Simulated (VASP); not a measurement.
# Al2Au (Fm-3m): a series in biaxial strain in the (111) plane

Wanted: the elastic response of Al2Au to biaxial strain in the (111) plane, with a fit that predicts a row left out.

Main program and level: VASP 6.6.1; PBEsol; plane waves and PAW (Au, Al); cell typed or built by script, in the first sound run; inputs show where later runs differ.

**1. Starting point**

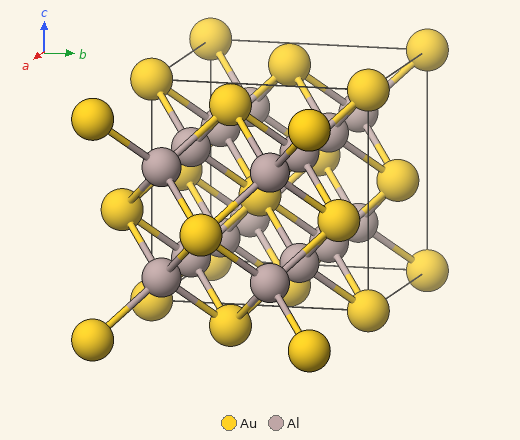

The starting structure, seen slightly off an axis (gold yellow, aluminium light grey). 2×1×1 cells are drawn. This picture shows the conventional cell, with its axes. Some periodic images of atoms are drawn too.

Structure file:

```
Au Al
1.0
     0.00000    3.00000    3.00000
     3.00000    0.00000    3.00000
     3.00000    3.00000    0.00000
Au Al
1 2
Direct
  0.00000 0.00000 0.00000
  0.25000 0.25000 0.25000
  0.75000 0.75000 0.75000
```

**2. Relax the crystal, PBEsol**

The series starts from the cell that this level prefers, so that zero strain is near zero stress.

Level: PBEsol; plane waves and PAW (Au, Al); cell typed or built by script.

INCAR reads:

```
SYSTEM = Al2Au
PREC = Accurate
ENCUT = 450
EDIFF = 1E-07
NELM = 120
ISMEAR = 1
SIGMA = 0.15
LREAL = .FALSE.
ALGO = Normal
GGA = PS
NBANDS = 14
LASPH = .TRUE.
LORBIT = 11
LWAVE = .FALSE.
LCHARG = .FALSE.
KPAR = 8
IBRION = 2
NSW = 40
ISIF = 3
EDIFFG = -0.005
POTIM = 0.4
```

POSCAR reads:

```
Al2Au
1.0
    0.0000000000      3.0000000000      3.0000000000
    3.0000000000      0.0000000000      3.0000000000
    3.0000000000      3.0000000000      0.0000000000
Au Al
1 2
Direct
    0.0000000000      0.0000000000      0.0000000000
    0.2500000000      0.2500000000      0.2500000000
    0.7500000000      0.7500000000      0.7500000000
```

KPOINTS reads:

```
Automatic mesh
0
Gamma
14 14 14
0 0 0
```

Potentials, in the order of the species: Au and Al (PBE family, release 64).

Launch:

```console
$ mpirun -np 8 vasp_std
```

Log:

```text
[banner, memory and clock lines left out]
running    8 mpi-ranks, on    1 nodes
[...]
|                                                                             |
|           W    W    AA    RRRRR   N    N  II  N    N   GGGG   !!!           |
|           W    W   A  A   R    R  NN   N  II  NN   N  G    G  !!!           |
|           W    W  A    A  R    R  N N  N  II  N N  N  G       !!!           |
|           W WW W  AAAAAA  RRRRR   N  N N  II  N  N N  G  GGG   !            |
|           WW  WW  A    A  R   R   N   NN  II  N   NN  G    G                |
|           W    W  A    A  R    R  N    N  II  N    N   GGGG   !!!           |
|                                                                             |
|     For optimal performance we recommend to set                             |
|       NCORE = 2 up to number-of-cores-per-socket                            |
|     NCORE specifies how many cores store one orbital (NPAR=cpu/NCORE).      |
|     This setting can greatly improve the performance of VASP for DFT.       |
[...]
DAV:   1    -0.134755448290E+02   -0.11312E-03   -0.14737E-03  3392   0.393E-01    0.693E-02
DAV:   2    -0.134754352391E+02    0.10959E-03   -0.39438E-04  3404   0.226E-01    0.216E-02
DAV:   3    -0.134754326648E+02    0.25744E-05   -0.88980E-06  3140   0.276E-02    0.114E-02
DAV:   4    -0.134754310959E+02    0.15688E-05   -0.23908E-06  3338   0.819E-03    0.196E-03
DAV:   5    -0.134754310208E+02    0.75169E-07   -0.25076E-07  2812   0.550E-03
   2 F= -.13475431E+02 E0= -.13475263E+02  d E =0.655849E-06
 trial-energy change:    0.000001  1 .order   -0.000002   -0.000016    0.000013
 step:   0.4418(harm=  0.5527)  dis= 0.00000  next Energy=   -13.475435 (dE=-0.341E-05)
[...]
N       E                     dE             d eps       ncg     rms          rms(c)
DAV:   1    -0.134754691532E+02   -0.38057E-04   -0.45808E-04  3386   0.219E-01    0.385E-02
DAV:   2    -0.134754346491E+02    0.34504E-04   -0.12345E-04  3356   0.126E-01    0.122E-02
DAV:   3    -0.134754342769E+02    0.37223E-06   -0.27850E-06  3122   0.155E-02    0.645E-03
DAV:   4    -0.134754343329E+02   -0.56011E-07   -0.74803E-07  3260   0.459E-03
   3 F= -.13475434E+02 E0= -.13475265E+02  d E =-.265626E-05
[...]
reached required accuracy - stopping structural energy minimisation
```

Elapsed: 11 s, on 8 MPI ranks of Intel Xeon 6975P-C (Granite Rapids), shared host; peak memory 1.8 GiB; 73 s of CPU time.

Lines that name or quote the potential files are left out of all logs, and their timing lines are given in words.

OUTCAR, selected parts (step 2):

```text
  Total       -0.0019486     -0.0019486     -0.0019486      0.0000000      0.0000000      0.0000000
  in kB       -0.0577940     -0.0577940     -0.0577940      0.0000000      0.0000000      0.0000000
  external PRESSURE =      -0.0577940 kB  Pullay stress =       0.0000000 kB

 POSITION                                       TOTAL-FORCE (eV/Angst)
 -----------------------------------------------------------------------------------
      0.00000      0.00000      0.00000         0.000000      0.000000      0.000000
      1.50018      1.50018      1.50018         0.000000      0.000000      0.000000
      4.50053      4.50053      4.50053        -0.000000     -0.000000     -0.000000
 -----------------------------------------------------------------------------------
    total drift:                                0.000000     -0.000000     -0.000000

  FREE ENERGIE OF THE ION-ELECTRON SYSTEM (eV)
  ---------------------------------------------------
  free  energy   TOTEN  =       -13.4754343329 eV

  energy  without entropy=      -13.4749252124  energy(sigma->0) =      -13.47526463

 reached required accuracy - stopping structural energy minimisation

[... 3 further parts left out ...]
[key lines of the parts left out:]
E-fermi :   7.6847
```

Numbers from this step:

| Quantity | Value |
| --- | --- |
| energy(sigma→0) of the program | -13.4753 eV |
| stress, compression positive | -0.01 along [111], -0.01 across it (mean), GPa |
| volume | 54.019 Å³ |
| ionic steps | 3 |

**3. Strain along the normal, PBEsol**

One member in full: the plane is strained by 0.5 %, and the strain along the normal is moved by secant steps until the normal stress is under 0.012 GPa or five steps are spent; the atoms relax at each step.

This step took 3 runs, each at a new trial strain with the atoms of the one before; the last is shown.

Level: PBEsol; plane waves and PAW (Au, Al); cell typed or built by script.

INCAR: that of step 2 with these lines changed.

```diff
@@ -15,7 +15,7 @@
 LCHARG = .FALSE.
-KPAR = 8
-IBRION = 2
-NSW = 40
-ISIF = 3
-EDIFFG = -0.005
-POTIM = 0.4
+KPAR = 2
+IBRION = 1
+NSW = 25
+ISIF = 2
+EDIFFG = -0.004
+POTIM = 0.3
```

POSCAR reads:

```
Al2Au
1.0
   -0.0190019330      2.9963501290      2.9963501290
    2.9963501290     -0.0190019330      2.9963501290
    2.9963501290      2.9963501290     -0.0190019330
Au Al
1 2
Direct
    0.0000000000      0.0000000000      0.0000000000
    0.2509479539      0.2509479539      0.2509479539
    0.7490520461      0.7490520461      0.7490520461
```

KPOINTS is that of step 2.

Launch:

```console
$ mpirun -np 2 vasp_std
```

Log:

```text
[banner, memory and clock lines left out]
running    2 mpi-ranks, on    1 nodes
[...]
[... a notice as in an earlier step ...]

 LDA part: xc-table for (Slater+PW92), standard interpolation
 POSCAR, INCAR and KPOINTS ok, starting setup
[...]
entering main loop
       N       E                     dE             d eps       ncg     rms          rms(c)
DAV:   1     0.498312784618E+02    0.49831E+02   -0.64110E+03  8320   0.889E+02
DAV:   2    -0.134787031058E+02   -0.63310E+02   -0.57824E+02  9554   0.173E+02
DAV:   3    -0.148415561896E+02   -0.13629E+01   -0.13552E+01 10540   0.250E+01
DAV:   4    -0.148516804573E+02   -0.10124E-01   -0.10122E-01  9138   0.252E+00
[...]
DAV:  10    -0.134738719076E+02   -0.59820E-04   -0.15508E-04  9594   0.972E-02    0.381E-02
DAV:  11    -0.134738650133E+02    0.68943E-05   -0.78037E-06 10182   0.230E-02    0.133E-02
DAV:  12    -0.134738649880E+02    0.25369E-07   -0.94107E-07  9212   0.721E-03
   1 F= -.13473865E+02 E0= -.13473691E+02  d E =-.134739E+02
 BRION: g(F)=  0.201E-05 g(S)=  0.000E+00
[...]
N       E                     dE             d eps       ncg     rms          rms(c)
DAV:   1    -0.134738667981E+02   -0.17847E-05   -0.67986E-06  8982   0.171E-02    0.106E-03
DAV:   2    -0.134738667965E+02    0.15802E-08   -0.14628E-07  9398   0.272E-03
   2 F= -.13473867E+02 E0= -.13473693E+02  d E =-.180851E-05
 BRION: g(F)=  0.132E-05 g(S)=  0.000E+00 retain N=  1 mean eig= 5.31
 eig:   5.307
[...]
N       E                     dE             d eps       ncg     rms          rms(c)
DAV:   1    -0.134738702911E+02   -0.34931E-05   -0.12393E-04  8820   0.721E-02    0.395E-03
DAV:   2    -0.134738702524E+02    0.38708E-07   -0.26499E-06 10236   0.111E-02    0.217E-03
DAV:   3    -0.134738701825E+02    0.69970E-07   -0.21916E-07  8326   0.324E-03
   3 F= -.13473870E+02 E0= -.13473698E+02  d E =-.338597E-05
 BRION: g(F)=  0.130E-08 g(S)=  0.000E+00 retain N=  1 mean eig= 5.15
 eig:   5.145
 reached required accuracy - stopping structural energy minimisation
```

Elapsed: 49 s, on 2 MPI ranks; peak memory 0.61 GiB; 97 s of CPU time.

Parts of OUTCAR (step 3):

```text
  Total       -0.2110343     -0.2110343     -0.2110343      0.1063975      0.1063975      0.1063975
  in kB       -6.2250709     -6.2250709     -6.2250709      3.1385037      3.1385037      3.1385037
  external PRESSURE =      -6.2250709 kB  Pullay stress =       0.0000000 kB

 POSITION                                       TOTAL-FORCE (eV/Angst)
 -----------------------------------------------------------------------------------
     -0.00000      0.00000      0.00000         0.000000      0.000000     -0.000000
      1.49961      1.49961      1.49961        -0.000087     -0.000087     -0.000087
      4.47409      4.47409      4.47409         0.000087      0.000087      0.000087
 -----------------------------------------------------------------------------------
    total drift:                               -0.000000     -0.000000      0.000000

  FREE ENERGIE OF THE ION-ELECTRON SYSTEM (eV)
  ---------------------------------------------------
  free  energy   TOTEN  =       -13.4738701825 eV

  energy  without entropy=      -13.4733538997  energy(sigma->0) =      -13.47369809

[... 1 part as in an earlier step ...]

[... 3 further parts left out ...]
[key lines of the parts left out:]
E-fermi :   7.6238
```

Numbers from this step:

| Quantity | Value |
| --- | --- |
| energy(sigma→0) of the program | -13.4737 eV |
| stress, compression positive | 0.01 along [111], -0.94 across it (mean), GPa |
| ionic steps | 3 |

**4. The whole series**

The other members went through these steps as far as the tables show, with the same cutoff and, step by step, the same mesh; 27 runs are not shown. The session took 0.97 core hours (wall time by ranks) on a shared machine.

```csv
in-plane strain (%),strain along the normal (%),"in-plane stress, tension positive (GPa)",energy above the unstrained row (meV/atom)
-2.000,1.941,-3.764,8.223
-1.500,1.475,-2.741,4.616
-1.000,0.985,-1.819,2.118
-0.500,0.467,?,?
0,0.007,-0.016,0.000
0.500,-0.450,0.936,0.523
1.000,-0.901,1.853,2.054
1.500,-1.313,2.788,4.631
2.000,-1.694,3.730,8.287
```

**5. Stress from the known rows**

Fitting a parabola to the 8 known rows (e: strain in %) gives stress = − 0.003709 e² + 1.859 e + 0.01156 in GPa; the residuals are 0.028 GPa r.m.s.

For the withheld row, e = -0.5, the fit gives -0.919 GPa.

**6. The withheld row**

The calculation gives -0.939 GPa, so the prediction is 0.020 GPa too high, within twice the residual of the fit.

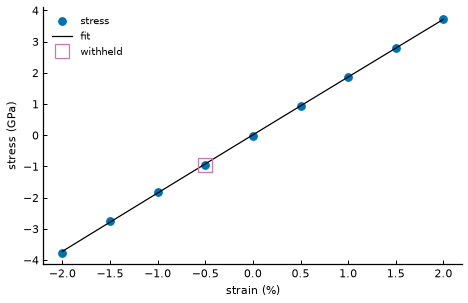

The rows, the fit and the withheld row.

Slopes at zero strain, from cubics through all rows: strain ratio -0.948, stress over strain 183 GPa.

**7. Outcome**

```
error of the predicted stress      : 0.020 GPa
ratio of normal to in-plane strain : -0.948
biaxial modulus                    : 183 GPa
```

**Reading.** As a check, the curvature of the energy gives 181 GPa for the same modulus (energy per volume = M × strain²), 1 % from the slope of the stress. These are static values: temperature and zero-point motion are left out. In a metal the slopes also depend on mesh and smearing, which were held through the series.

[Lines on the potential files, build, host, timing and source positions are cut from VASP's logs without a mark.]

[Logs are printed without paths, hosts, clocks, repeated set-up lines and the standing remarks that a program may print on its own settings, such as how far it seeks lower states.]

[Hosts, paths, dates, database ids (printed as entryN), source tags and the programs' standing remarks are cut or masked in the printed files.]

[In band tables of VASP the shares of atoms and orbitals are scaled to a sum of 1 inside the atoms' spheres.]
